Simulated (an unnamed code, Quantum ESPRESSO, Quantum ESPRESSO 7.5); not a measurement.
**Charging Al(111), 4 layers, one monolayer of Na on fcc sites**

Wanted: the capacitance of Al(111), 4 layers, one monolayer of Na on fcc sites by the effective screening medium.

Method: plane-wave DFT, PBE, GBRV ultrasoft pseudopotentials (geometry by the unnamed code with PAW datasets; geometry under PBE), in Quantum ESPRESSO 7.5.

### 1. The starting structure

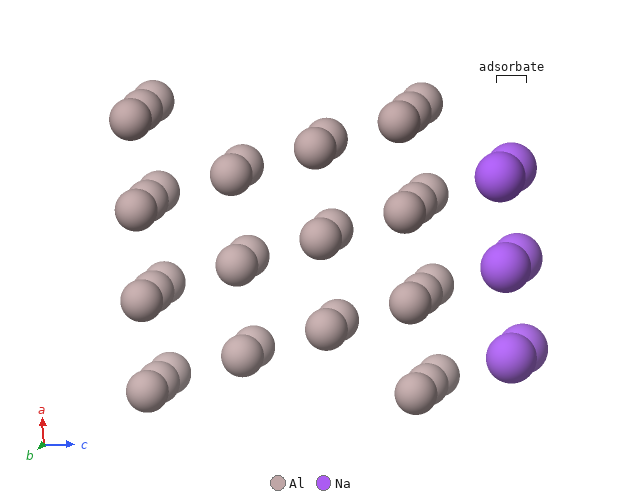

The starting structure, seen from the side, with the c axis across the page (aluminium light grey, sodium purple). 3×2×1 cells are drawn. Some periodic images of atoms are drawn too.

The cell holds 5 atoms: 4 Al and 1 Na. Cell: a = 2.864 Å, b = 2.864 Å, c = 25.015 Å, α = 90.0°, β = 90.0°, γ = 60.0°. It derives from Al. Vacuum lies along c.

### 2. Geometry from the unnamed code

A relaxation in the unnamed code fixes the structure of this slab for the runs on it.

The input, input.yaml:

```yaml
crystal:
  lattice:
    - [2.8637824638, 0.0, 0.0]
    - [1.4318912319, 2.4801083646, 0.0]
    - [0.0, 0.0, 25.0148057707]
  atoms:
    - { symbol: Al, position: [0.0, 0.0, 0.3118153333] }
    - { symbol: Al, position: [0.3333333333, 0.3333333333, 0.405290718] }
    - { symbol: Al, position: [0.6666666667, 0.6666666667, 0.4987661026] }
    - { symbol: Al, position: [0.0, 0.0, 0.5922414872] }
    - { symbol: Na, position: [0.3333333333, 0.3333333333, 0.6860211226] }
kpoints:
  mp_grid: { grid: [12, 12, 1] }
hamiltonian:
  xc: pbe
scf:
  occupations: { method: fermi_dirac, width: 0.1 }
  convergence: { dr2_threshold: 1.0e-08 }
efield:
  axis: 3
  dipole_correction: true
  ramp_position: 0.97
  ramp_width: 0.04
relax:
  f_tol: 0.01
  constraints: [{ sites: [0, 1] }]
output:
  write_potential: true
  write_density: true
  volumetric_format: npy
```

Command:

```bash
$ dft run input.yaml --threads 2 --pin off --max-ram 4096MiB --backend cpu --events-out ev --progress --plain --runs-dir out
```

Numbers of over 12 decimals in the logs are rounded to 6 here.

The log of the run:

```text
Engine: dft, x86_64-unknown-linux-gnu
Pseudopotentials: kind: paw
Pseudopotential: Al, paw, valence charge 3, recommended cutoff 420 eV (normal), Al.paw
Pseudopotential: Na, paw, valence charge 9, recommended cutoff 420 eV (normal), Na.paw
Functional definition: PBE
  parameter kappa = 0.804
  parameter beta = 0.066725
  exchange = pbe_x(kappa = kappa, mu = beta*pi^2/3)
  correlation = pbe_c(beta = beta)
Crystal: 5 atoms, lattice volume = 177.667 Å³
Basis set: ecut = 420 eV, 3467 PW (Γ), exchange–correlation on 40×40×360 points (8 copies of the dense FFT grid, shifted against one another)
Bands: 16, of which v1, the nominal top of the filled ones, is band 11 counted from 1 (10 counted from 0)
Symmetry: 6 space group operations
Space group: P3m1 (ITA 156), of the structure as read, at distance tolerance 5.6e-5 Å
k-points: 19 of 144 (time reversal used)
Non-local potential: Al, projectors of the file, l = 0: 2, l = 1: 2, l = 2: 1
Non-local potential: Na, projectors of the file, l = 0: 3, l = 1: 2, l = 2: 1
PAW form: soft (Blöchl's): semilocal exchange-correlation on the pseudo side does not see the compensation charge
PAW one-centre angular grid: Al, 110 points (default); XC on 64 Gauss nodes
PAW one-centre angular grid: Na, 110 points (default); XC on 64 Gauss nodes
Initial density: superposition of atomic densities (neutral atoms: chi_scale 0, normalization atom), corrected by the library's trained network
Initial wavefunctions: pseudopotential atomic-orbital guess
Functional: x = pbe(κ = 0.804, μ = 0.219515), c = pbe(β = 0.066725)
SCF iter   1: F=—  HF=-3635.263861 eV  |F-HF|=—  |Δ(HF+E_count)|=         —  Δρ=4.29e-3  dr2=2.52e0  ethr=1.77e-3  p=0.043 e·Å  D=4.37e-2 V/Å  ΔV_dip=-1.09 eV  dr2_dipole=1.98e0  V_vac-E_F(+/−)=3.14/4.24 eV  ⟨swp⟩=8.6  Hψ=2170  notcnv=0
efield: sawtooth ramp at fractional position 0.9700 (set: `efield.ramp_position`, or a place that a band, a saddle search or an elastic batch's reference lends), width 0.0400; the density the first Hamiltonian is built on has a dipole p = 0.043 e·Å; the dipole correction subtracts the counter field D = 4.37e-2 V/Å, which shifts the + side's vacuum level by -1.09 eV against the − side's; the planar-averaged density in the ramp window peaks in size at 5.8e-5 e/Å³
preconditioner: auto → LDOS  [metal: Δε(μ)=0.109 eV  Ē_g=6.426 eV  σ=0.100 eV  W_gap=0.26  n_scr=14 (ndim 8)  ℏωp=10.0 eV  f_vac=0.436  D(μ)=2.55/eV (n_scr^D=12)  β→1.0]
SCF iter   2: F=—  HF=-3635.196416 eV  |F-HF|=—  |Δ(HF+E_count)|=   6.74e-2  Δρ=1.12e-3  dr2=3.31e-2  ethr=1.77e-3  p=0.028 e·Å  D=2.84e-2 V/Å  ΔV_dip=-0.71 eV  dr2_dipole=1.23e-2  V_vac-E_F(+/−)=3.40/4.12 eV  ⟨swp⟩=1.6  Hψ=488  notcnv=0
SCF iter   3: F=—  HF=-3635.196220 eV  |F-HF|=—  |Δ(HF+E_count)|=   1.96e-4  Δρ=3.71e-4  dr2=2.41e-3  ethr=1.57e-4  p=0.027 e·Å  D=2.77e-2 V/Å  ΔV_dip=-0.69 eV  dr2_dipole=1.79e-3  V_vac-E_F(+/−)=3.38/4.07 eV  ⟨swp⟩=1.7  Hψ=358  notcnv=0
SCF iter   4: F=—  HF=-3635.196271 eV  |F-HF|=—  |Δ(HF+E_count)|=   5.11e-5  Δρ=6.67e-5  dr2=3.27e-5  ethr=1.15e-5  p=0.026 e·Å  D=2.67e-2 V/Å  ΔV_dip=-0.67 eV  dr2_dipole=1.52e-6  V_vac-E_F(+/−)=3.39/4.06 eV  ⟨swp⟩=1.5  Hψ=347  notcnv=0
SCF iter   5: F=—  HF=-3635.196276 eV  |F-HF|=—  |Δ(HF+E_count)|=   4.96e-6  Δρ=1.84e-5  dr2=3.66e-6  ethr=1.56e-7  p=0.026 e·Å  D=2.65e-2 V/Å  ΔV_dip=-0.66 eV  dr2_dipole=1.08e-7  V_vac-E_F(+/−)=3.39/4.06 eV  ⟨swp⟩=2.3  Hψ=455  notcnv=0
SCF iter   6: F=—  HF=-3635.196279 eV  |F-HF|=—  |Δ(HF+E_count)|=   2.96e-6  Δρ=6.76e-6  dr2=2.32e-7  ethr=1.74e-8  p=0.026 e·Å  D=2.64e-2 V/Å  ΔV_dip=-0.66 eV  dr2_dipole=2.37e-9  V_vac-E_F(+/−)=3.39/4.05 eV  ⟨swp⟩=2.4  Hψ=437  notcnv=0
SCF iter   7: F=—  HF=-3635.196279 eV  |F-HF|=—  |Δ(HF+E_count)|=   6.71e-8  Δρ=2.10e-6  dr2=3.76e-8  ethr=1.10e-9  p=0.026 e·Å  D=2.64e-2 V/Å  ΔV_dip=-0.66 eV  dr2_dipole=2.37e-9  V_vac-E_F(+/−)=3.39/4.05 eV  ⟨swp⟩=2.6  Hψ=484  notcnv=0
SCF iter   8: F=-3635.196279 eV  HF=-3635.196279 eV  |F-HF|=3.00e-9  |Δ(HF+E_count)|=   3.48e-9  Δρ=7.16e-7  dr2=4.27e-9  ethr=4.76e-11  p=0.026 e·Å  D=2.63e-2 V/Å  ΔV_dip=-0.66 eV  dr2_dipole=1.73e-9  V_vac-E_F(+/−)=3.39/4.05 eV  ⟨swp⟩=9.1  Hψ=1876  notcnv=0
SCF 1 converged in 8 iterations: F = -3635.196279 eV  dr2 = 4.27e-9
  greatest PAW one-centre occupation: 0.999 electrons in one spin orbital (limit 2), on the Na atom at site 4 (counted from 0), in its partial waves of l = 0
relax step   1: F+E_penalty+E_count = -3635.19627924 eV  Δ(F+E_penalty+E_count) = +0.000e0 eV  max|allowed force component| = 9.997e-1 eV/Å  Δτ_max = 0.0000 Å  (8 SCF iters, accepted)
Initial density: handed on by an earlier stage of this run
Initial wavefunctions: those handed on with the density
iter 1 solved again at ethr=1.99e-3 eV; its pass at ethr=3.10e-3 eV (dr2=4.19e-1 eV) is discarded
SCF iter   1: F=—  HF=-3635.417894 eV  |F-HF|=—  |Δ(HF+E_count)|=         —  Δρ=4.19e-3  dr2=3.84e-1  ethr=1.99e-3  p=0.026 e·Å  D=2.63e-2 V/Å  ΔV_dip=-0.66 eV  dr2_dipole=3.87e-2  V_vac-E_F(+/−)=3.37/4.03 eV  ⟨swp⟩=1.0  Hψ=1840  notcnv=0
efield: sawtooth ramp at fractional position 0.9700 (set: `efield.ramp_position`, or a place that a band, a saddle search or an elastic batch's reference lends), width 0.0400; the density the first Hamiltonian is built on has a dipole p = 0.026 e·Å; the dipole correction subtracts the counter field D = 2.63e-2 V/Å, which shifts the + side's vacuum level by -0.66 eV against the − side's; the planar-averaged density in the ramp window peaks in size at 8.0e-6 e/Å³
preconditioner: auto → LDOS  [metal: Δε(μ)=0.093 eV  Ē_g=6.490 eV  σ=0.100 eV  W_gap=0.22  n_scr=14 (ndim 8)  ℏωp=10.0 eV  f_vac=0.428  D(μ)=2.17/eV (n_scr^D=10)  β→1.0]
SCF iter   2: F=—  HF=-3635.379356 eV  |F-HF|=—  |Δ(HF+E_count)|=   3.85e-2  Δρ=2.01e-3  dr2=2.99e-2  ethr=1.83e-3  p=0.023 e·Å  D=2.32e-2 V/Å  ΔV_dip=-0.58 eV  dr2_dipole=2.00e-4  V_vac-E_F(+/−)=3.46/4.04 eV  ⟨swp⟩=2.1  Hψ=428  notcnv=0
SCF iter   3: F=—  HF=-3635.378821 eV  |F-HF|=—  |Δ(HF+E_count)|=   5.35e-4  Δρ=5.67e-4  dr2=2.88e-3  ethr=1.43e-4  p=0.024 e·Å  D=2.43e-2 V/Å  ΔV_dip=-0.61 eV  dr2_dipole=2.51e-4  V_vac-E_F(+/−)=3.44/4.05 eV  ⟨swp⟩=2.2  Hψ=469  notcnv=0
SCF iter   4: F=—  HF=-3635.378282 eV  |F-HF|=—  |Δ(HF+E_count)|=   5.40e-4  Δρ=1.23e-4  dr2=1.90e-4  ethr=1.37e-5  p=0.024 e·Å  D=2.42e-2 V/Å  ΔV_dip=-0.60 eV  dr2_dipole=8.87e-5  V_vac-E_F(+/−)=3.44/4.05 eV  ⟨swp⟩=2.2  Hψ=443  notcnv=0
[...]
eigensolver tolerance schedule: the retry pair's looser diagonalisation over-reported the residual by 0.46 of it (diagonalisation noise at 0.12 of the residual, at the tolerance the schedule requests for it); recorded, not acted on — ethr = c·dr2/N_el stays at c = 1.0e-1
preconditioner: auto → LDOS  [metal: Δε(μ)=0.031 eV  Ē_g=6.429 eV  σ=0.100 eV  W_gap=0.08  n_scr=14 (ndim 8)  ℏωp=10.0 eV  f_vac=0.422  D(μ)=2.16/eV (n_scr^D=10)  β→1.0]
SCF iter   2: F=—  HF=-3635.400152 eV  |F-HF|=—  |Δ(HF+E_count)|=   6.16e-3  Δρ=5.09e-4  dr2=2.41e-3  ethr=3.91e-4  p=0.023 e·Å  D=2.32e-2 V/Å  ΔV_dip=-0.58 eV  dr2_dipole=5.65e-4  V_vac-E_F(+/−)=3.47/4.05 eV  ⟨swp⟩=1.3  Hψ=323  notcnv=0
SCF iter   3: F=—  HF=-3635.400092 eV  |F-HF|=—  |Δ(HF+E_count)|=   6.07e-5  Δρ=1.93e-4  dr2=1.87e-4  ethr=1.15e-5  p=0.024 e·Å  D=2.40e-2 V/Å  ΔV_dip=-0.60 eV  dr2_dipole=7.11e-6  V_vac-E_F(+/−)=3.46/4.06 eV  ⟨swp⟩=2.7  Hψ=516  notcnv=0
SCF iter   4: F=—  HF=-3635.400070 eV  |F-HF|=—  |Δ(HF+E_count)|=   2.16e-5  Δρ=6.48e-5  dr2=8.76e-6  ethr=8.92e-7  p=0.024 e·Å  D=2.40e-2 V/Å  ΔV_dip=-0.60 eV  dr2_dipole=8.29e-7  V_vac-E_F(+/−)=3.46/4.06 eV  ⟨swp⟩=2.0  Hψ=482  notcnv=0
SCF iter   5: F=—  HF=-3635.400088 eV  |F-HF|=—  |Δ(HF+E_count)|=   1.82e-5  Δρ=1.17e-5  dr2=3.79e-7  ethr=4.17e-8  p=0.024 e·Å  D=2.41e-2 V/Å  ΔV_dip=-0.60 eV  dr2_dipole=3.83e-8  V_vac-E_F(+/−)=3.46/4.06 eV  ⟨swp⟩=2.0  Hψ=512  notcnv=0
SCF iter   6: F=—  HF=-3635.400088 eV  |F-HF|=—  |Δ(HF+E_count)|=   6.43e-8  Δρ=2.65e-6  dr2=5.08e-8  ethr=1.80e-9  p=0.024 e·Å  D=2.41e-2 V/Å  ΔV_dip=-0.60 eV  dr2_dipole=7.72e-9  V_vac-E_F(+/−)=3.46/4.06 eV  ⟨swp⟩=2.0  Hψ=470  notcnv=0
SCF iter   7: F=-3635.400088 eV  HF=-3635.400088 eV  |F-HF|=7.19e-11  |Δ(HF+E_count)|=   2.47e-8  Δρ=5.59e-7  dr2=2.69e-9  ethr=4.76e-11  p=0.024 e·Å  D=2.42e-2 V/Å  ΔV_dip=-0.60 eV  dr2_dipole=1.05e-9  V_vac-E_F(+/−)=3.46/4.06 eV  ⟨swp⟩=9.5  Hψ=1856  notcnv=0
SCF 3 converged in 7 iterations: F = -3635.400088 eV  dr2 = 2.69e-9
relax step   3: F+E_penalty+E_count = -3635.40008824 eV  Δ(F+E_penalty+E_count) = -2.182e-2 eV  max|allowed force component| = 2.984e-2 eV/Å  Δτ_max = 0.1942 Å  (7 SCF iters, accepted)
[...]
relax step   4: F+E_penalty+E_count = -3635.40169521 eV  Δ(F+E_penalty+E_count) = -1.607e-3 eV  max|allowed force component| = 4.046e-3 eV/Å  Δτ_max = 0.0715 Å  (7 SCF iters, accepted)
SCF iter   1: F=—  HF=-3635.401757 eV  |F-HF|=—  |Δ(HF+E_count)|=         —  Δρ=1.15e-4  dr2=3.54e-4  ethr=9.96e-6  p=0.024 e·Å  D=2.43e-2 V/Å  ΔV_dip=-0.61 eV  dr2_dipole=4.48e-5  V_vac-E_F(+/−)=3.47/4.07 eV  ⟨swp⟩=2.3  Hψ=835  notcnv=0
efield: sawtooth ramp at fractional position 0.9700 (set: `efield.ramp_position`, or a place that a band, a saddle search or an elastic batch's reference lends), width 0.0400; the density the first Hamiltonian is built on has a dipole p = 0.024 e·Å; the dipole correction subtracts the counter field D = 2.43e-2 V/Å, which shifts the + side's vacuum level by -0.61 eV against the − side's; the planar-averaged density in the ramp window peaks in size at 8.0e-6 e/Å³
preconditioner: auto → LDOS  [metal: Δε(μ)=0.065 eV  Ē_g=6.422 eV  σ=0.100 eV  W_gap=0.16  n_scr=14 (ndim 8)  ℏωp=10.0 eV  f_vac=0.418  D(μ)=2.27/eV (n_scr^D=12)  β→1.0]
SCF iter   2: F=—  HF=-3635.401734 eV  |F-HF|=—  |Δ(HF+E_count)|=   2.24e-5  Δρ=3.13e-5  dr2=1.68e-5  ethr=1.69e-6  p=0.024 e·Å  D=2.43e-2 V/Å  ΔV_dip=-0.61 eV  dr2_dipole=9.69e-6  V_vac-E_F(+/−)=3.47/4.08 eV  ⟨swp⟩=1.4  Hψ=464  notcnv=0
SCF iter   3: F=—  HF=-3635.401718 eV  |F-HF|=—  |Δ(HF+E_count)|=   1.61e-5  Δρ=1.55e-5  dr2=1.97e-6  ethr=8.01e-8  p=0.024 e·Å  D=2.43e-2 V/Å  ΔV_dip=-0.61 eV  dr2_dipole=3.98e-8  V_vac-E_F(+/−)=3.47/4.08 eV  ⟨swp⟩=2.1  Hψ=409  notcnv=0
SCF iter   4: F=—  HF=-3635.401722 eV  |F-HF|=—  |Δ(HF+E_count)|=   3.54e-6  Δρ=1.98e-6  dr2=2.15e-8  ethr=9.39e-9  p=0.024 e·Å  D=2.43e-2 V/Å  ΔV_dip=-0.61 eV  dr2_dipole=1.11e-9  V_vac-E_F(+/−)=3.47/4.08 eV  ⟨swp⟩=2.0  Hψ=396  notcnv=0
SCF iter   5: F=-3635.401722 eV  HF=-3635.401722 eV  |F-HF|=1.20e-9  |Δ(HF+E_count)|=   1.19e-8  Δρ=7.87e-7  dr2=1.98e-9  ethr=4.76e-11  p=0.024 e·Å  D=2.43e-2 V/Å  ΔV_dip=-0.61 eV  dr2_dipole=6.06e-11  V_vac-E_F(+/−)=3.47/4.08 eV  ⟨swp⟩=9.3  Hψ=1930  notcnv=0
SCF 5 converged in 5 iterations: F = -3635.401722 eV  dr2 = 1.98e-9
relax step   5: F+E_penalty+E_count = -3635.40172192 eV  Δ(F+E_penalty+E_count) = -2.671e-5 eV  max|allowed force component| = 1.175e-3 eV/Å  Δτ_max = 0.0086 Å  (5 SCF iters, accepted)
NSCF: frozen V_eff on 19 k-points
the band table was solved once a step of the walk had ended and its energy, with any forces and stress, was formed, with the checks that follow a solve (2323 applications of the Hamiltonian). They found nothing against the state; the energy, forces and stress were not computed again (output.eigenvalues in the input reference)
WARN: The output density's exchange-correlation potential varies sharply where the density is thin. Do not read a vacuum level from v_tot or v_xc, or from such a field of the output density. On a cell that repeats whose density bears no net charge and no dipole along the vacuum's axis use v_es (v_loc + v_h of the components); under efield.dipole_correction with no amplitude use v_es + v_field, which holds any externa [...]
SCF converged after 5 iterations
Free energy (F): -3635.401722 eV
Harris-Foulkes:  -3635.401722 eV  (|F-HF|=1.20e-9)
Internal energy: -3635.327050 eV  (E = F + TS)
E sigma→0 (E₀):  -3635.364386 eV
Entropy (-TS):   -0.074672 eV (-14.934 meV/atom)
Fermi energy:    1.666959 eV
Dipole field:    D = 0.024330 V/Å  (p = 0.023888 e·Å, saw-weighted, corrected)
Work function:   Φ+ = 3.4693 eV   Φ− = 4.0781 eV
Levels:          The Fermi level and band energies are counted from a zero that moves with the ramp; work functions are not
--- Per-component energies (eV) ---
  E_band       = -274.045482
  E_kinetic    = 209.789675
  E_local      = -7242.506204  (includes V_loc(G=0)·N_el)
  E_nonlocal   = 157.348372
  E_hartree    = 3410.189798
  E_xc         = -196.370844
  E_vxc        = -163.867004  (∫ρ·V_xc dr)
  E_paw        = -2132.391524  (= ΣΔE_a)
  E_vpaw       = -54.298876  (= ΣTr[D̂ρ^β])
  E_aug_tail   = -0.000037  (compensation charges beyond the density's cutoff)
  E_efield     = 0.000291  (sawtooth field / dipole correction)
  E_vefield    = -0.892050  (∫n·V_field dr)
  E_ewald      = 2158.613423
  E_smearing   = -0.074672  (= −TS)
  E_closure    = -0.000000  (closes the sum)
  Σ components = -3635.401722   (vs F -3635.401722, Δ=0.00e0)
--- Forces (eV/Å), atoms counted from 1 ---
  atom   1  Al    -0.00000000     0.00000000    -0.01395854
  atom   2  Al     0.00000000     0.00000000     0.01409260
  atom   3  Al     0.00000000     0.00000000    -0.00098770
  atom   4  Al     0.00000000    -0.00000000     0.00117496
  atom   5  Na    -0.00000000     0.00000000    -0.00032688
  max |Σ_I F_I| component: 5.57e-6 eV/Å
--- Band table (eV; the first three rows and the last of 19) ---
  k-point 0: bands = [... 7 lower, -4.3680, -2.2206, -0.5922, 1.1645, 3.1739, 4.5124, 5.4978, 5.7608, ... 1 higher]
  k-point 1: bands = [... 7 lower, -4.2035, -2.0587, -0.4223, 1.3192, 3.3298, 4.6748, 5.6578, 5.9241, ... 1 higher]
  k-point 2: bands = [... 7 lower, -3.7120, -1.5756, 0.0825, 1.7786, 3.7841, 5.1459, 6.1008, 6.3796, ... 1 higher]
  k-point 18: bands = [... 7 lower, -0.4412, -0.4086, -0.2905, 0.9383, 1.0288, 1.8570, 3.1490, 3.5506, ... 1 higher]
--- Relaxed structure (5 steps of the walk, 5 accepted, 0 SCFs on fresh bases) ---
  F+E_penalty+E_count = -3635.40172192 eV   max|allowed force component| = 1.175e-3 eV/Å
  atoms:
    - { symbol: Al, position: [-1.480297366145334e-17, -1.4802973661453342e-17, 0.311815] }
    - { symbol: Al, position: [0.333333, 0.333333, 0.405291] }
    - { symbol: Al, position: [0.666667, 0.666667, 0.497114] }
    - { symbol: Al, position: [-1.4802973661453336e-17, -1.4802973661453345e-17, 0.590359] }
    - { symbol: Na, position: [0.333333, 0.333333, 0.704772] }
```

Wall time 8.1 s (2 threads of Intel Xeon Platinum 8375C at 2.90GHz (Ice Lake), shared host); peak memory 0.46 GiB; 16 s of CPU time.

Step by step:

```
step  energy less that of the first step (eV)  largest force component (eV/Å)
   1                                   0.0000                          0.9997
   2                                  -0.1820                          0.2166
   3                                  -0.2038                          0.0298
   4                                  -0.2054                          0.0040
   5                                  -0.2054                          0.0012
```

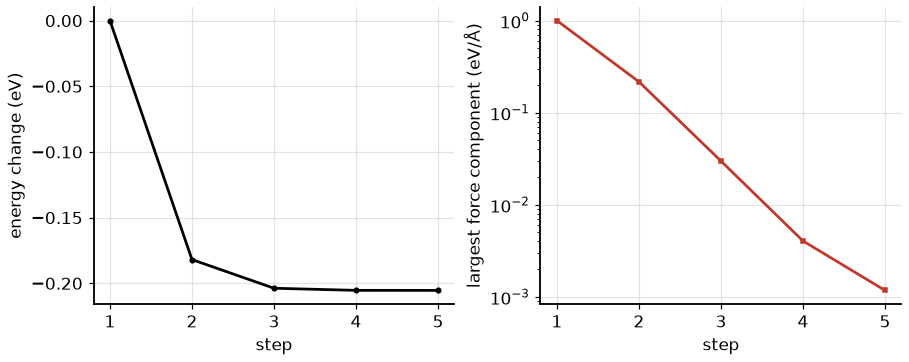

Energy and largest force along the relaxation.

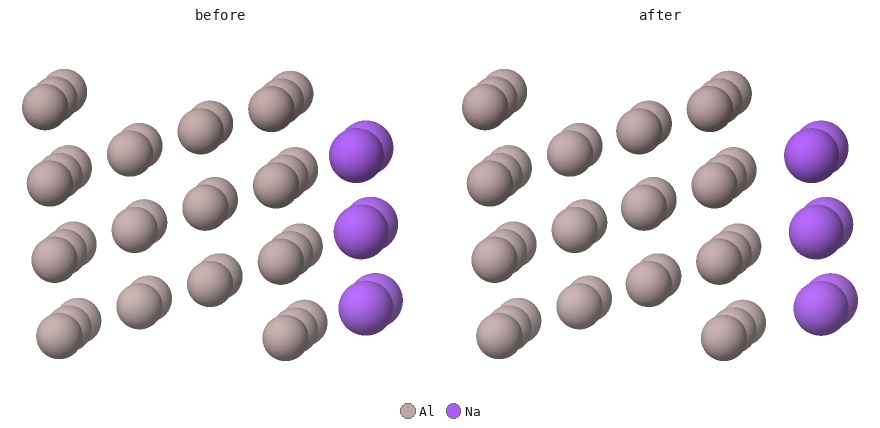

The structure before and after the relaxation, drawn at the same scale.

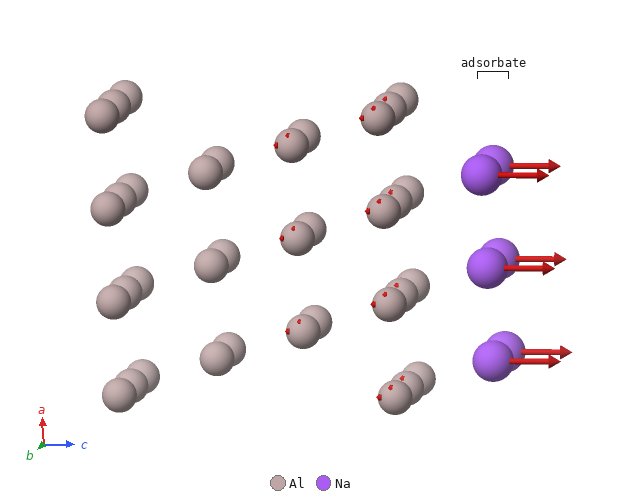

Displacements in the relaxation, exaggerated; the longest in the cell stands for 0.47 Å. 3×2×1 cells are drawn. Some periodic images of atoms are drawn too.

The atoms that moved most (Å):

```csv
atom,dx,dy,dz,length
Na5,0.000,0.000,0.469,0.469
Al4,0.000,0.000,-0.047,0.047
Al3,0.000,0.000,-0.041,0.041
```

Final coordinates:

```cif
data_structure
_symmetry_space_group_name_H-M 'P 1'
_symmetry_Int_Tables_number 1
_cell_length_a 2.8638
_cell_length_b 2.8638
_cell_length_c 25.0148
_cell_angle_alpha 90.000
_cell_angle_beta 90.000
_cell_angle_gamma 60.000
_cell_volume 177.67
loop_
_atom_site_label
_atom_site_type_symbol
_atom_site_fract_x
_atom_site_fract_y
_atom_site_fract_z
_atom_site_occupancy
Al1 Al 0.00000 0.00000 0.31182 1
Al2 Al 0.33333 0.33333 0.40529 1
Al3 Al 0.66667 0.66667 0.49711 1
Al4 Al 0.00000 0.00000 0.59036 1
Na5 Na 0.33333 0.33333 0.70477 1
```

The relaxation lowers the energy by 41 meV an atom. Held were the atoms numbered 1 and 2; the forces quoted are those on the free ones.

This step gave:

| Property | Result |
| --- | --- |
| free energy | -3635.4017 eV |
| energy at zero smearing | -3635.3644 eV |
| smearing term TS | 0.07467 eV |
| Fermi energy | 1.667 eV |
| symmetry operations | 6 |
| work function of the upper face | 3.469 eV |
| work function of the lower face | 4.078 eV |
| dipole along the normal | 0.02389 e·Å |

[end of part 1 of 6]

[Logs are printed without paths, hosts, clocks, repeated set-up lines and the standing remarks that a program may print on its own settings, such as how far it seeks lower states.]

[Hosts, paths, dates, database ids (printed as entryN), source tags and the programs' standing remarks are cut or masked in the printed files.]

[Maps of the electrostatic potential energy from the unnamed code leave out the sawtooth potential of an applied field or a dipole correction, so their vacuum need not be flat; planar profiles and work functions include it.]
